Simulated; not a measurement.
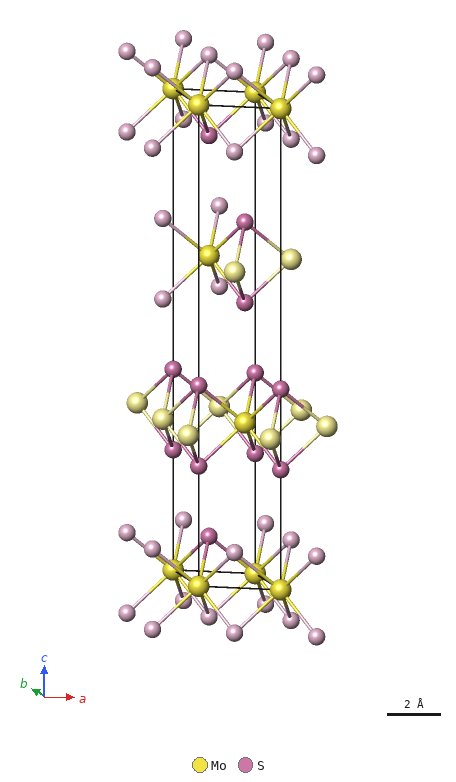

**Figure 1.** The structure (ball-and-stick view of the cell 3 times as large as that of the calculation, set on its symmetry axes, seen slightly off an axis; neighbours outside the cell are drawn fainter). An atom can appear more than once, as a periodic image.

**Run report: MoS$_{2}$, Wannier-function calculation**

System: MoS$_{2}$ (R3m, 3 atoms in the cell).
Method: maximally localised Wannier functions of PBE bands, plane waves, PAW, no spin polarisation.

The structure was built on a prototype by a generator. The geometry comes from this level: r2scan-rvv10. It belongs to a series of runs on one base structure; here: anion s p.

### Log
```
basis.fft_grid_basis auto: the FFT boxes are laid along the combinations [[1, -1, 0], [0, 1, 0], [0, -1, 1]] of the cell's own vectors, 3.175, 6.460 and 3.175 Å long. The dense box has 24×45×24 points. Along the cell's own vectors, as sized, it would have 45×45×45, 3.52 times as many. Of the 6 symmetry operations that the crystal satisfies within crystal.symmetry.tolerance (time reversal apart; of a slab, those that keep its plane) the dense box along the cell's own vectors carries 6, and the one as laid loses 4 of those. basis.fft_grid_basis: typed keeps the cell's own vectors: state it where this run's energies or levels are differenced outside the engine with another run's, or held beside a run that keeps those vectors. Those combinations have planes normal to reciprocal vector 3, as the cell's own vectors have. Each planar average written beside output.write_density, output.write_potential has a row for each plane of the box: 24. The volumetric files lie along those combinations, not along the cell's own vectors: a cube or XSF file states them, and fields.json those of NumPy files.
scf.n_extra_bands = 6 over 13 filled bands (N_el = 26.0): the run solves 19 bands
Engine: dft, aarch64-unknown-linux-gnu
Pseudopotentials: kind: paw
Pseudopotential: Mo, paw, valence charge 14, recommended cutoff 420 eV (normal), Mo.paw
Pseudopotential: S, paw, valence charge 6, recommended cutoff 420 eV (normal), S.paw
Functional definition: PBE
  parameter kappa = 0.804
  parameter beta = 0.06672455060314922
  exchange = pbe_x(kappa = kappa, mu = beta*pi^2/3)
  correlation = pbe_c(beta = beta)
Crystal: 3 atoms, lattice volume = 54.080 Å³
Basis set: ecut = 420 eV, 1035 PW (Γ), FFT grids on a1−a2, a2, −a2+a3
Bands: 19, of which v1, the nominal top of the filled ones, is band 13 counted from 1 (12 counted from 0)
Symmetry: 6 space group operations
Space group: R3m (ITA 160), of the structure as read, at distance tolerance 3.8e-5 Å
k-points: 65 of 512 (time reversal used)
Non-local potential: Mo, projectors of the file, l = 0: 3, l = 1: 2, l = 2: 2, l = 3: 1
Non-local potential: S, projectors of the file, l = 0: 2, l = 1: 2, l = 2: 2
PAW form: soft (Blöchl's): semilocal exchange-correlation on the pseudo side does not see the compensation charge
PAW one-centre angular grid: Mo, 590 points (default); XC on 64 Gauss nodes
PAW one-centre angular grid: S, 110 points (default); XC on 64 Gauss nodes
Initial density: superposition of atomic densities (neutral atoms: chi_scale 0, normalization atom), corrected by the library's trained network
Initial wavefunctions: pseudopotential atomic-orbital guess
Functional: x = pbe(κ = 0.804, μ = 0.2195149727645171), c = pbe(β = 0.06672455060314922)
SCF iter   1: F=—  HF=-6762.769966 eV  |F-HF|=—  |Δ(HF+E_count)|=         —  Δρ=5.40e-3  dr2=3.74e-3  ethr=1.77e-3  ⟨swp⟩=4.9  Hψ=5565  notcnv=0  defer=252
preconditioner: auto → none  [insulator: Δε(μ)=1.046 eV  Ē_g=9.790 eV  n_scr=16 (ndim 8)  ℏωp=21.4 eV  f_vac=0.018  ε∞_Penn≈5.8]
SCF iter   2: F=—  HF=-6762.774593 eV  |F-HF|=—  |Δ(HF+E_count)|=   4.63e-3  Δρ=2.87e-3  dr2=1.60e-3  ethr=1.44e-5  ⟨swp⟩=2.0  Hψ=2439  notcnv=0  defer=260
SCF iter   3: F=—  HF=-6762.777344 eV  |F-HF|=—  |Δ(HF+E_count)|=   2.75e-3  Δρ=2.28e-3  dr2=7.75e-3  ethr=6.16e-6  ⟨swp⟩=2.7  Hψ=2097  notcnv=0  defer=260  recentre
SCF iter   4: F=—  HF=-6762.776570 eV  |F-HF|=—  |Δ(HF+E_count)|=   7.74e-4  Δρ=3.65e-4  dr2=1.06e-4  ethr=6.16e-6  ⟨swp⟩=2.0  Hψ=1697  notcnv=0  defer=260
SCF iter   5: F=—  HF=-6762.776570 eV  |F-HF|=—  |Δ(HF+E_count)|=   5.90e-8  Δρ=1.24e-4  dr2=2.12e-5  ethr=4.08e-7  ⟨swp⟩=2.1  Hψ=1554  notcnv=0  defer=145
SCF iter   6: F=—  HF=-6762.776569 eV  |F-HF|=—  |Δ(HF+E_count)|=   5.40e-7  Δρ=5.40e-5  dr2=1.02e-6  ethr=8.16e-8  ⟨swp⟩=2.2  Hψ=1354  notcnv=0  defer=126
SCF iter   7: F=-6762.776570 eV  HF=-6762.776570 eV  |F-HF|=1.26e-7  |Δ(HF+E_count)|=   9.17e-7  Δρ=1.49e-5  dr2=7.12e-8  ethr=3.85e-10  ⟨swp⟩=7.5  Hψ=5892  notcnv=0
SCF 1 converged in 7 iterations: F = -6762.776570 eV  dr2 = 7.12e-8
  greatest PAW one-centre occupation: 0.998 electrons in one spin orbital (limit 2), on the Mo atom at site 0 (counted from 0), in its partial waves of l = 0
NSCF: frozen V_eff on 73 k-points
NSCF: frozen V_eff on 34 k-points
the Wannier pass solved 34 of the 216 points of its mesh, and has the states at the others by symmetry: states obtained by the crystal's operations at points that were solved too leave a residual of 2.76e-13 eV (read by the count's bands and the next), within 5.56e-6 eV
NSCF: frozen V_eff on 34 k-points
the Wannier pass solved 34 of the 216 points of its mesh, and has the states at the others by symmetry: states obtained by the crystal's operations at points that were solved too leave a residual of 2.52e-13 eV (read by the count's bands and the next), within 5.56e-6 eV
SCF converged after 7 iterations
Free energy (F): -6762.776570 eV
Harris-Foulkes:  -6762.776570 eV  (|F-HF|=1.26e-7)
Internal energy: -6762.776570 eV  (E = F + TS)
E sigma→0 (E₀):  -6762.776570 eV
Fermi energy:    10.781097 eV
--- Per-component energies (eV) ---
  E_band       = -160.225649
  E_kinetic    = 656.277084
  E_local      = -1998.919645  (includes V_loc(G=0)·N_el)
  E_nonlocal   = 199.211722
  E_hartree    = 770.878544
  E_xc         = -378.629708
  E_vxc        = -405.177301  (∫ρ·V_xc dr)
  E_paw        = -4401.551721  (= ΣΔE_a)
  E_vpaw       = -153.367611  (= ΣTr[D̂ρ^β])
  E_aug_tail   = 0.000042  (compensation charges beyond the density's cutoff)
  E_ewald      = -1610.042890
  E_smearing   = -0.000000  (= −TS)
  E_closure    = -0.000000  (closes the sum)
  Σ components = -6762.776570   (vs F -6762.776570, Δ=0.00e0)
--- Band table (eV; the first three rows and the last of 65) ---
  k-point 0: bands = ["-50.7694", "-24.9160", "-24.7006", "-24.7006", "-4.1975", "-2.5461", "3.9235", "7.4317", "7.4317", "8.5323", "8.5323", "9.5337", "9.6534", "12.8063", "12.8063", "13.1829", "13.1829", "16.2385", "18.8395"]
  k-point 1: bands = ["-50.7638", "-24.9047", "-24.7581", "-24.7137", "-3.9631", "-2.4718", "4.1924", "6.9581", "7.6736", "7.8059", "8.1850", "9.5445", "9.7846", "12.5277", "12.7567", "12.9431", "13.1783", "17.2298", "19.2749"]
  k-point 2: bands = ["-50.7501", "-24.8947", "-24.8773", "-24.7451", "-3.3413", "-2.2755", "4.6817", "6.1576", "6.7021", "7.5318", "8.2855", "9.1452", "9.2997", "12.0177", "12.5380", "13.3462", "13.7826", "18.0898", "18.9827"]
  k-point 64: bands = ["-50.7694", "-24.9161", "-24.7006", "-24.7006", "-3.9585", "-2.9453", "4.8823", "7.3521", "7.4175", "7.4175", "8.5595", "8.5595", "10.7811", "12.8952", "12.8952", "13.0583", "13.0583", "16.3562", "19.2973"]
Wannier search: line search 1 of at most 3000: gauge-dependent spread (as the search counts it) 3.8759151 Å², largest recent change 5.2e-1 Å² and fall left 1.6e-2 Å² against conv_tol 1.0e-8 Å², 0 stops escaped
```

### File rho_z.tsv
```
# z_ang	rho[e/angstrom^3]
# format = dft-planar-average/11
# lattice	1.587590735	0.916595938	6.193939599
# lattice	-1.587590735	0.916595938	6.193939599
# lattice	0.000000000	-1.833191876	6.193939599
# sites	3
# site	42	0.000000000	0.000000000	-0.000271308
# site	16	0.000000000	0.000000000	7.748646536
# site	16	0.000000000	0.000000000	4.639503970
0.000000	7.181195e-1
0.269147	7.436831e-1
0.538294	7.433099e-1
0.807441	7.140194e-1
1.076588	6.607405e-1
1.345735	5.967121e-1
1.614882	5.366497e-1
1.884029	4.892845e-1
2.153175	4.550152e-1
2.422322	4.284549e-1
2.691469	4.039476e-1
2.960616	3.792344e-1
3.229763	3.538029e-1
3.498910	3.272655e-1
3.768057	3.004247e-1
4.037204	2.760550e-1
4.306351	2.604277e-1
4.575498	2.636093e-1
4.844645	2.944838e-1
5.113792	3.546552e-1
5.382939	4.362959e-1
5.652086	5.248850e-1
5.921232	6.060396e-1
6.190379	6.713986e-1
```

### File v_z.tsv
```
# z_ang	v_es[eV]	v_tot[eV]
# format = dft-planar-average/11
# xc	pbe
# density_cutoff_ev	1680
# datasets	Mo=:simpson_from_first_knot:soft	S=:simpson_from_first_knot:soft
# lattice	1.587590735	0.916595938	6.193939599
# lattice	-1.587590735	0.916595938	6.193939599
# lattice	0.000000000	-1.833191876	6.193939599
# sites	3
# site	42	0.000000000	0.000000000	-0.000271308
# site	16	0.000000000	0.000000000	7.748646536
# site	16	0.000000000	0.000000000	4.639503970
0.000000	2.299815e0	-8.869420e0
0.269147	1.457079e0	-1.009823e1
0.538294	9.263095e-1	-1.096410e1
0.807441	7.120784e-1	-1.145982e1
1.076588	7.326061e-1	-1.162355e1
1.345735	9.402513e-1	-1.146308e1
1.614882	1.345567e0	-1.098906e1
1.884029	1.941998e0	-1.024980e1
2.153175	2.666866e0	-9.321069e0
2.422322	3.480361e0	-8.246534e0
2.691469	4.415522e0	-7.014744e0
2.960616	5.494354e0	-5.607060e0
3.229763	6.628519e0	-4.081470e0
3.498910	7.685507e0	-2.577650e0
3.768057	8.595547e0	-1.230763e0
4.037204	9.317126e0	-1.445254e-1
4.306351	9.726638e0	5.231923e-1
4.575498	9.652552e0	5.790936e-1
4.844645	9.049675e0	-3.976814e-2
5.113792	8.051793e0	-1.196686e0
5.382939	6.863542e0	-2.655692e0
5.652086	5.636225e0	-4.237752e0
5.921232	4.455722e0	-5.836227e0
6.190379	3.334647e0	-7.402981e0
```

### File wannier.spreads.toml
```
omega_i_ang2 = 11.245624367264838
omega_d_ang2 = 0.02447152027802132
omega_od_ang2 = 2.0476244149646727
omega_total_ang2 = 13.317720302507531
least_projectability = 0.7753285703929585
b_vectors_match_mmn = true
n_iter = 39
converged = true
rejected_fitted_steps = 2

[[wannier]]
r = [0.0000005263654108206926, -0.0000005530069380052309, 4.25410176081711]
spread = 1.64491208659717

[[wannier]]
r = [0.0000015211645361806737, 0.00000021525339860217173, 8.141371467953768]
spread = 1.6455885153835936

[[wannier]]
r = [-0.4248690255136734, 0.2452956870636806, 7.374513861567416]
spread = 1.6681724196535512

[[wannier]]
r = [0.0000014181754806199966, -0.49059490712287523, 7.374512933690539]
spread = 1.6681727490047606

[[wannier]]
r = [0.4248660281899573, 0.24529900426289108, 7.374511615952693]
spread = 1.6681737226957836

[[wannier]]
r = [-0.4206467319695563, 0.2428605053906104, 5.016326496592851]
spread = 1.6742325291905402

[[wannier]]
r = [0.0000002241690805307082, -0.48572028246406573, 5.016327161492668]
spread = 1.6742340548586192

[[wannier]]
r = [0.42064602671904067, 0.24286033643613472, 5.016326685642865]
spread = 1.6742342251250477

[[curvature_check]]
after_line_search = 20
omega_tilde_before_ang2 = 2.3492316706985736
krylov_steps = 37
lowest_ritz_value_ang2 = -0.7595321102172999
residual_ang2 = 2.591956612223995e-18
settled = true
first_negative_step = 4
curvature_along_ang2 = -0.7531865142940317
angle_rad = 0.5792020599473197
omega_tilde_after_ang2 = 2.1756922072174714
outcome = "escaped"

[[curvature_check]]
after_line_search = 39
omega_tilde_before_ang2 = 2.072095935242694
krylov_steps = 32
lowest_ritz_value_ang2 = 0.15987023519704352
residual_ang2 = 5.915486999370875e-10
settled = true
outcome = "no-negative-curvature"
```

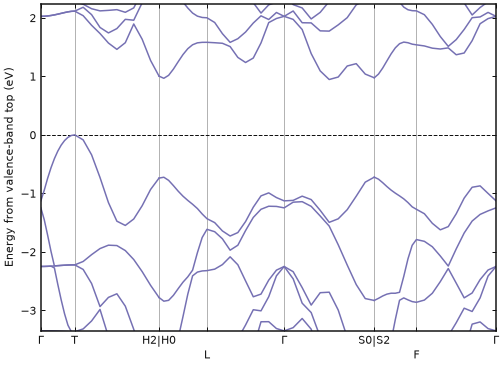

**Figure 2.** Band structure along Γ–T–H2|H0–L–Γ–S0|S2–F–Γ, with energies from the valence-band top. There is a gap of 0.95 eV on this path, indirect, from T to between Γ and S0.

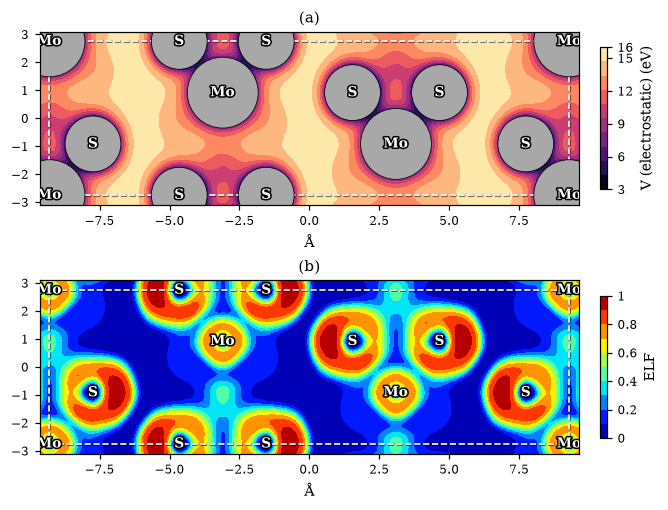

**Figure 3.** (a) electrostatic potential (local pseudopotential plus Hartree) felt by an electron; (b) ELF on the (110) plane of the conventional cell. Grey discs, where drawn, cover atomic cores. Mo–S (2.40 Å): the ELF is about 0.45 at the midpoint. The strong features right at Mo lie inside the PAW spheres (semicore, d or f shells) and say nothing about bonding. Outside the cores the potential energy rises away from the atoms and is highest about 2.3 Å from the nearest atoms; outside the discs it spans about 12 eV, and its zero is arbitrary. Core electrons are frozen (PAW), so the fields are smoothed inside the atomic spheres.

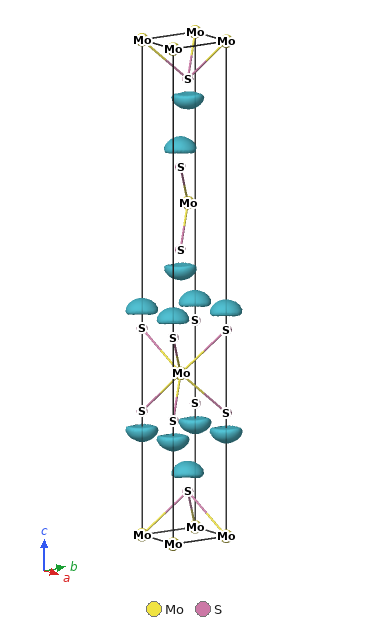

**Figure 4.** Isosurface of the ELF at 0.9 (cyan), seen slightly off an axis. Only the valence region is drawn (cores and ρ < 0.01 e/Å³ removed). Sticks mark near contacts. The outline is the cell set on symmetry axes. Profiles from the grid: Mo–S (2.40 Å): the ELF is about 0.45 at the midpoint.

The run was set up as follows.

### Input
```yaml
crystal:
  lattice:
    - [1.5875907347, 0.916595938, 6.1939395993]
    - [-1.5875907347, 0.916595938, 6.1939395993]
    - [0.0, -1.833191876, 6.1939395993]
  atoms:
    - { symbol: Mo, position: [-1.46007e-05, -1.46007e-05, -1.46007e-05] }
    - { symbol: S, position: [0.4170015121, 0.4170015121, 0.4170015121] }
    - { symbol: S, position: [0.2496797553, 0.2496797553, 0.2496797553] }
kpoints:
  mp_grid: { grid: [8, 8, 8] }
  band_path:
    path:
      - [[0.0, 0.0, 0.0], [-0.5, -0.5, -0.5], [-0.5, -0.1812659207009, -0.8187340792991]]
      - [[-0.1812659207009, 0.1812659207009, -0.5], [-8.394631067967e-17, -4.860681421896e-17, -0.5], [0.0, 0.0, 0.0], [-9.20871448626e-17, 0.3406329603504, -0.3406329603504]]
      - [[-0.3406329603504, -9.721362843792e-17, -0.6593670396496], [-0.5, 2.818804111987e-17, -0.5], [0.0, 0.0, 0.0]]
    npoints: 10
hamiltonian:
  xc: pbe
scf:
  occupations: { method: fixed }
  n_extra_bands: 6
output:
  forces: false
  stress: false
  eigenvalues: true
  wannier:
    kmesh: [6, 6, 6]
    projections: [{ species: S, l: s, shell: 3 }, { species: S, l: p, shell: 3 }]
    minimise: true
    write_hr: true
    conv_tol: 1.0e-08
    max_iter: 3000
  write_density: true
  write_potential: true
  elf: true
  volumetric_format: npy
```

### File wannier.win
```
! dft wannier90 interface
! projections by site (counted from 0) and shell: 1 3S, 2 3S, 1 3P, 2 3P
! states of the run's bands (counted from 1): 5-6, combinations of 7-17
! their least projectability: 0.7753
num_bands = 8
num_wann  = 8
num_iter  = 2000
conv_tol = 1e-8
conv_window = 5
guiding_centres = true
write_hr = true

begin unit_cell_cart
Ang
       1.5875907346636269       0.9165959380210001             6.1939395993
      -1.5875907346636269       0.9165959380210001             6.1939395993
                      0.0      -1.8331918760420003             6.1939395993
end unit_cell_cart

begin atoms_frac
Mo               -1.46007e-5              -1.46007e-5              -1.46007e-5
S               0.4170015121             0.4170015121             0.4170015121
S               0.2496797553             0.2496797553             0.2496797553
end atoms_frac

mp_grid = 6 6 6
```

Launch command:
```bash
dft run input.yaml --threads 4 --pin off --max-ram 3686MiB --backend cpu --events-out ev --progress --plain --runs-dir out
```

### Key numbers

```csv
quantity,value
outcome,converged
space group (tolerance 0.01 Å),R3m (160)
electrons treated,26
free energy,−6762.7766 eV
total spread of the Wannier functions,13.318 Å²
Fermi energy,10.781 eV
gap on the k-point mesh,1.04 eV
hardware,"4 threads of Arm Neoverse V1, 24 GiB of memory available, shared host"
wall time,5.7 s (CPU time 21 s)
peak memory,0.4 GiB
```
